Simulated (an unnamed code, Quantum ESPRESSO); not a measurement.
# BeAgF3 (Pm-3m): Raman and infrared activity

Aim: Raman and infrared lines of BeAgF3 (Pm-3m).

Main program and level: Quantum ESPRESSO 8.0 development, patched; DFT LDA, scalar-relativistic, plane waves, PseudoDojo norm-conserving pseudopotentials.

The structure was built from a prototype and need not be the compound's stable phase.

## 1. The starting structure

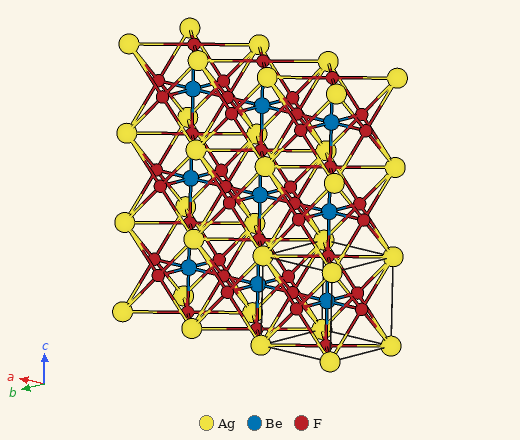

The cell as given, from a free direction (silver yellow, beryllium blue, fluorine red). 3×1×3 cells are drawn. Some periodic images of atoms are drawn too.

Structure file:

```cif
data_structure
_symmetry_space_group_name_H-M 'P 1'
_symmetry_Int_Tables_number 1
_cell_length_a 3.4532
_cell_length_b 3.4532
_cell_length_c 3.4532
_cell_angle_alpha 90.000
_cell_angle_beta 90.000
_cell_angle_gamma 90.000
_cell_volume 41.18
loop_
_atom_site_label
_atom_site_type_symbol
_atom_site_fract_x
_atom_site_fract_y
_atom_site_fract_z
_atom_site_occupancy
Ag1 Ag 0.00000 0.00000 0.00000 1
Be2 Be 0.50000 0.50000 0.50000 1
F3 F 0.50000 0.50000 0.00000 1
F4 F 0.50000 0.00000 0.50000 1
F5 F 0.00000 0.50000 0.50000 1
```

## 2. A probe with smearing

Before anything dear is run, a loose run with smearing shows whether this is a metal and how far the cell is from rest.

The input, probe.in:

```
&control
   calculation = 'scf'
   prefix = 'x'
   outdir = './tmp'
   pseudo_dir = './pseudo'
   tprnfor = .true.
   tstress = .true.
   verbosity = 'high'
/
&system
   ibrav = 1
   celldm(1) = 6.52560225
   nat = 5
   ntyp = 3
   ecutwfc = 88.0
   occupations = 'smearing'
   smearing = 'gaussian'
   degauss = 0.01
/
&electrons
   conv_thr = 1.0d-07
   mixing_beta = 0.7
   electron_maxstep = 100
/
ATOMIC_SPECIES
 Ag    107.8682  Ag.upf
 Be      9.0122  Be.upf
 F      18.9984  F.upf
ATOMIC_POSITIONS crystal
 Ag     0.000000000   0.000000000   0.000000000
 Be     0.500000000   0.500000000   0.500000000
 F      0.500000000   0.500000000   0.000000000
 F      0.500000000   0.000000000   0.500000000
 F      0.000000000   0.500000000   0.500000000
K_POINTS automatic
 6 6 6 0 0 0
```

Launch:

```bash
$ OMP_NUM_THREADS=1 mpirun -n 4 pw.x -nk 4 -in probe.in > probe.out
```

Log:

```text
[banners, grids, parts of the stress and lines that vanish by symmetry left out]
Program PWSCF v.8.0dev
     bravais-lattice index     =            1
     lattice parameter (alat)  =       6.5256  a.u.
[...]
kinetic-energy cutoff     =      88.0000  Ry
     charge density cutoff     =     352.0000  Ry
     scf convergence threshold =      1.0E-07
[...]
Exchange-correlation= SLA-PW-NOGX-NOGC
                           (   1   4   0   0   0   0   0)
[...]
48 Sym. Ops., with inversion, found
[...]
(     0          1          0      )
                  (     0          0          1      )
[...]
(  0.0000000  1.0000000  0.0000000 )
                  (  0.0000000  0.0000000  1.0000000 )
[...]
(     0         -1          0      )
                  (     0          0          1      )
[...]
( -1.0000000  0.0000000  0.0000000 )
                  (  0.0000000  1.0000000  0.0000000 )
[...]
number of k points=    20  Gaussian smearing, width (Ry)=  0.0100
[...]
End of self-consistent calculation
[...]
the Fermi energy is    12.9229 ev
!    total energy              =    -485.34726821 Ry
[...]
convergence has been achieved in   7 iterations
[...]
atom    1 type  1   force =     0.00000000    0.00000000    0.00000000
     atom    2 type  2   force =     0.00000000    0.00000000    0.00000000
     atom    3 type  3   force =     0.00000000    0.00000000    0.00000000
     atom    4 type  3   force =     0.00000000    0.00000000    0.00000000
     atom    5 type  3   force =     0.00000000    0.00000000    0.00000000
[...]
Total force =     0.000000     Total SCF correction =     0.000000
[...]
total   stress  (Ry/bohr**3)                   (kbar)     P=      172.32
[...]
XML data file, charge density, pseudopotentials, collected wavefunctions

   JOB DONE.
```

The job ended after 7.2 s (4 MPI ranks of Arm Neoverse V1, shared host).

Numbers from this step:

- volume per atom: 8.236 Å³
- pressure: 17.23 GPa
- gap on the k-mesh: 2.176 eV

A gap of 2.2 eV opens on this mesh, so the crystal is taken as an insulator; the start stands at 17 GPa.

## 3. Relaxation

The relaxation runs at a cutoff a fifth above that of the response, since stress converges more slowly with the basis than frequencies do. Forces and stress are brought to rest with tight thresholds.

The input, relax.in:

```
&control
   calculation = 'vc-relax'
   prefix = 'x'
   outdir = './tmp'
   pseudo_dir = './pseudo'
   tprnfor = .true.
   tstress = .true.
   forc_conv_thr = 2.0d-05
   etot_conv_thr = 1.0d-07
   nstep = 40
/
&system
   ibrav = 1
   celldm(1) = 6.52560225
   nat = 5
   ntyp = 3
   ecutwfc = 106
   occupations = 'fixed'
   nbnd = 24
/
&electrons
   conv_thr = 1.0d-11
   mixing_beta = 0.7
   electron_maxstep = 100
/
&ions
/
&cell
   press_conv_thr = 0.2
/
ATOMIC_SPECIES
 Ag    107.8682  Ag.upf
 Be      9.0122  Be.upf
 F      18.9984  F.upf
ATOMIC_POSITIONS crystal
 Ag     0.000000000   0.000000000   0.000000000
 Be     0.500000000   0.500000000   0.500000000
 F      0.500000000   0.500000000   0.000000000
 F      0.500000000   0.000000000   0.500000000
 F      0.000000000   0.500000000   0.500000000
K_POINTS automatic
 8 8 8 0 0 0
```

Launch:

```bash
$ OMP_NUM_THREADS=1 mpirun -n 4 pw.x -nk 4 -in relax.in > relax.out
```

Log:

```text
[banners, grids, parts of the stress and lines that vanish by symmetry left out]
[banner, memory and clock lines left out]
Program PWSCF v.8.0dev

[...]
kinetic-energy cutoff     =     106.0000  Ry
     charge density cutoff     =     424.0000  Ry
     scf convergence threshold =      1.0E-11
[...]
energy convergence thresh.=      1.0E-07
     force convergence thresh. =      2.0E-05
     press convergence thresh. =      2.0E-01
     Exchange-correlation= SLA-PW-NOGX-NOGC
                           (   1   4   0   0   0   0   0)
[...]
48 Sym. Ops., with inversion, found
[...]
number of k points=    35
[...]
End of self-consistent calculation
[...]
highest occupied, lowest unoccupied level (ev):    11.5956   13.7714
!    total energy              =    -485.34736224 Ry
[...]
convergence has been achieved in  11 iterations
[...]
atom    1 type  1   force =     0.00000000    0.00000000    0.00000000
     atom    2 type  2   force =     0.00000000    0.00000000    0.00000000
     atom    3 type  3   force =     0.00000000    0.00000000    0.00000000
     atom    4 type  3   force =     0.00000000    0.00000000    0.00000000
     atom    5 type  3   force =     0.00000000    0.00000000    0.00000000
     Total force =     0.000000     Total SCF correction =     0.000000
[...]
total   stress  (Ry/bohr**3)                   (kbar)     P=      172.61
[...]
number of bfgs steps    =   0
[...]
CELL_PARAMETERS (alat=  6.52560225)
[...]
ATOMIC_POSITIONS (crystal)
Ag               0.0000000000        0.0000000000        0.0000000000
Be               0.5000000000        0.5000000000        0.5000000000
F                0.5000000000        0.5000000000        0.0000000000
F                0.5000000000        0.0000000000        0.5000000000
[...]
New effective cutoffs (rho, wfc):  399.87  100.04
[...]
End of self-consistent calculation
[...]
highest occupied, lowest unoccupied level (ev):     9.8790   11.8729
!    total energy              =    -485.36207722 Ry
[...]
convergence has been achieved in   8 iterations
[...]
atom    1 type  1   force =     0.00000000    0.00000000    0.00000000
     atom    2 type  2   force =     0.00000000    0.00000000    0.00000000
     atom    3 type  3   force =     0.00000000    0.00000000    0.00000000
     atom    4 type  3   force =     0.00000000    0.00000000    0.00000000
     atom    5 type  3   force =     0.00000000    0.00000000    0.00000000
     Total force =     0.000000     Total SCF correction =     0.000000
[...]
total   stress  (Ry/bohr**3)                   (kbar)     P=       11.70
[...]
number of bfgs steps    =   1
[...]
CELL_PARAMETERS (alat=  6.52560225)
[...]
ATOMIC_POSITIONS (crystal)
[...]
New effective cutoffs (rho, wfc):  398.12   99.60
[...]
End of self-consistent calculation
[...]
highest occupied, lowest unoccupied level (ev):     9.7541   11.7360
!    total energy              =    -485.36216863 Ry
[...]
convergence has been achieved in   9 iterations
[...]
atom    1 type  1   force =     0.00000000    0.00000000    0.00000000
     atom    2 type  2   force =     0.00000000    0.00000000    0.00000000
     atom    3 type  3   force =     0.00000000    0.00000000    0.00000000
     atom    4 type  3   force =     0.00000000    0.00000000    0.00000000
[...]
Total force =     0.000000     Total SCF correction =     0.000000
[...]
total   stress  (Ry/bohr**3)                   (kbar)     P=        1.77
[...]
number of bfgs steps    =   2
[...]
CELL_PARAMETERS (alat=  6.52560225)
[...]
ATOMIC_POSITIONS (crystal)
[...]
New effective cutoffs (rho, wfc):  397.80   99.52
[...]
End of self-consistent calculation
[...]
highest occupied, lowest unoccupied level (ev):     9.7319   11.7117
!    total energy              =    -485.36217082 Ry
[...]
convergence has been achieved in   7 iterations
[...]
Total force =     0.000000     Total SCF correction =     0.000000
[...]
total   stress  (Ry/bohr**3)                   (kbar)     P=        0.03
[...]
number of bfgs steps    =   3
[...]
small trust_radius: resetting bfgs history
[...]
CELL_PARAMETERS (alat=  6.52560225)
[...]
ATOMIC_POSITIONS (crystal)
[...]
New effective cutoffs (rho, wfc):  397.80   99.52
[...]
End of self-consistent calculation
[...]
highest occupied, lowest unoccupied level (ev):     9.7316   11.7114
!    total energy              =    -485.36217082 Ry
[...]
convergence has been achieved in   4 iterations
[...]
atom    3 type  3   force =     0.00000000    0.00000000    0.00000000
     atom    4 type  3   force =     0.00000000    0.00000000    0.00000000
     atom    5 type  3   force =     0.00000000    0.00000000    0.00000000
     Total force =     0.000000     Total SCF correction =     0.000000
[...]
total   stress  (Ry/bohr**3)                   (kbar)     P=        0.01
[...]
bfgs converged in   5 scf cycles and   4 bfgs steps
[...]
End of BFGS Geometry Optimization
     Final enthalpy           =    -485.3621708245 Ry
     File ./tmp/x.bfgs deleted, as requested
[...]
CELL_PARAMETERS (alat=  6.52560225)
[...]
ATOMIC_POSITIONS (crystal)
[...]
F                0.5000000000        0.0000000000        0.5000000000
F                0.0000000000        0.5000000000        0.5000000000
[...]
Final scf calculation at the relaxed structure.
[...]
kinetic-energy cutoff     =     106.0000  Ry
     charge density cutoff     =     424.0000  Ry
     scf convergence threshold =      1.0E-13
[...]
press convergence thresh. =      2.0E-01
     Exchange-correlation= SLA-PW-NOGX-NOGC
                           (   1   4   0   0   0   0   0)
[...]
48 Sym. Ops., with inversion, found
[...]
number of k points=    35
[...]
End of self-consistent calculation
[...]
highest occupied, lowest unoccupied level (ev):     9.7316   11.7114
!    total energy              =    -485.36219953 Ry
[...]
convergence has been achieved in  13 iterations
[...]
atom    1 type  1   force =     0.00000000    0.00000000    0.00000000
     atom    2 type  2   force =     0.00000000    0.00000000    0.00000000
     atom    3 type  3   force =     0.00000000    0.00000000    0.00000000
     atom    4 type  3   force =     0.00000000    0.00000000    0.00000000
     atom    5 type  3   force =     0.00000000    0.00000000    0.00000000
     Total force =     0.000000     Total SCF correction =     0.000000
[...]
total   stress  (Ry/bohr**3)                   (kbar)     P=        0.13
[...]
XML data file, charge density, pseudopotentials, collected wavefunctions
```

The job ended after 1.7 min (4 MPI ranks).

The steps of the relaxation:

| step | energy less that of the first step (eV) | largest force (eV/Å) | pressure (GPa) | volume (Å³) |
| --- | --- | --- | --- | --- |
| 1 | 0.0000 | 0.0000 | 17.26 | 41.18 |
| 2 | -0.2002 | 0.0000 | 1.17 | 44.91 |
| 3 | -0.2015 | 0.0000 | 0.18 | 45.21 |
| 4 | -0.2015 | 0.0000 | 0.00 | 45.26 |
| 5 | -0.2015 | 0.0000 | 0.00 | 45.26 |
| 6 | -0.2019 | 0.0000 | 0.01 | 45.26 |

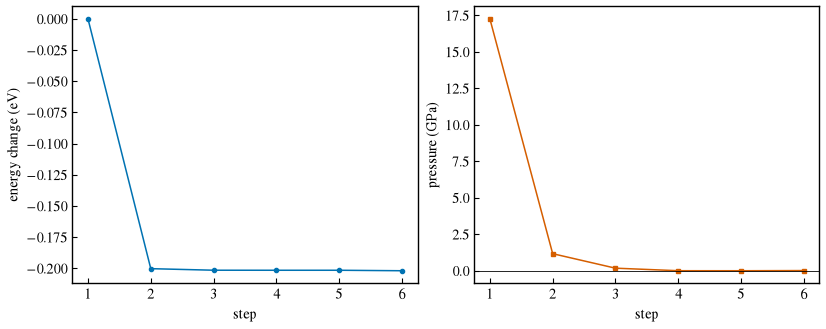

Energy and pressure along the relaxation.

| conventional cell, symmetrised | before | after | change |
| --- | --- | --- | --- |
| a (Å) | 3.453 | 3.564 | +3.2 % |
| b (Å) | 3.453 | 3.564 | +3.2 % |
| c (Å) | 3.453 | 3.564 | +3.2 % |
| volume (Å³/atom) | 8.24 | 9.05 | +9.9 % |

Final coordinates:

```
Ag Be F
1.0
     3.56375    0.00000    0.00000
     0.00000    3.56375    0.00000
     0.00000    0.00000    3.56375
Ag Be F
1 1 3
Direct
  0.00000 0.00000 0.00000
  0.50000 0.50000 0.50000
  0.50000 0.50000 0.00000
  0.50000 0.00000 0.50000
  0.00000 0.50000 0.50000
```

The last row of the table of steps is pw.x's closing run on a basis chosen anew for the final cell, so its energy can jump.

This step gave:

```
volume per atom   : 9.052 Å³
pressure          : 0.01300 GPa
gap on the k-mesh : 1.980 eV
```

The volume changes by +9.9 % from the cell with which this run began.

## 4. Ground state

The response is built on this ground state, so it is converged far tighter than an energy would need. With a gap, occupations are fixed, which also allows the response to an electric field.

The input, scf.in:

```
&control
   calculation = 'scf'
   prefix = 'x'
   outdir = './tmp'
   pseudo_dir = './pseudo'
   tprnfor = .true.
   tstress = .true.
/
&system
   ibrav = 1
   celldm(1) = 6.73451309
   nat = 5
   ntyp = 3
   ecutwfc = 88.0
   occupations = 'fixed'
   nbnd = 24
/
&electrons
   conv_thr = 1.0d-12
   mixing_beta = 0.7
   electron_maxstep = 100
/
ATOMIC_SPECIES
 Ag    107.8682  Ag.upf
 Be      9.0122  Be.upf
 F      18.9984  F.upf
ATOMIC_POSITIONS crystal
 Ag     0.000000000   0.000000000   0.000000000
 Be     0.500000000   0.500000000   0.500000000
 F      0.500000000   0.500000000   0.000000000
 F      0.500000000   0.000000000   0.500000000
 F      0.000000000   0.500000000   0.500000000
K_POINTS automatic
 8 8 8 0 0 0
```

Launch:

```bash
$ OMP_NUM_THREADS=1 mpirun -n 4 pw.x -nk 4 -in scf.in > scf.out
```

Log:

```text
[banners, grids, parts of the stress and lines that vanish by symmetry left out]
[banner, memory and clock lines left out]
Program PWSCF v.8.0dev

[...]
kinetic-energy cutoff     =      88.0000  Ry
     charge density cutoff     =     352.0000  Ry
     scf convergence threshold =      1.0E-12
[...]
Exchange-correlation= SLA-PW-NOGX-NOGC
                           (   1   4   0   0   0   0   0)
[...]
48 Sym. Ops., with inversion, found
[...]
number of k points=    35
[...]
End of self-consistent calculation
[...]
highest occupied, lowest unoccupied level (ev):     9.7317   11.7114
!    total energy              =    -485.36210625 Ry
[...]
convergence has been achieved in  12 iterations
[...]
atom    1 type  1   force =     0.00000000    0.00000000    0.00000000
     atom    2 type  2   force =     0.00000000    0.00000000    0.00000000
     atom    3 type  3   force =     0.00000000    0.00000000    0.00000000
     atom    4 type  3   force =     0.00000000    0.00000000    0.00000000
     atom    5 type  3   force =     0.00000000    0.00000000    0.00000000
     Total force =     0.000000     Total SCF correction =     0.000000
[...]
total   stress  (Ry/bohr**3)                   (kbar)     P=        0.11
[...]
XML data file, charge density, pseudopotentials, collected wavefunctions
```

Wall time 22 s (4 MPI ranks); 88 s of CPU time.

Read from the output:

```yaml
pressure: 0.01100 GPa
```

The cell stands at 0.011 GPa, close enough for phonons.

(Part 1 of 3 ends here.)

[Host names and launcher messages were left out of these logs when they were recorded.]

[Logs are printed without paths, hosts, clocks, repeated set-up lines and the standing remarks that a program may print on its own settings, such as how far it seeks lower states.]

[Hosts, paths, dates, database ids (printed as entryN), source tags and the programs' standing remarks are cut or masked in the printed files.]
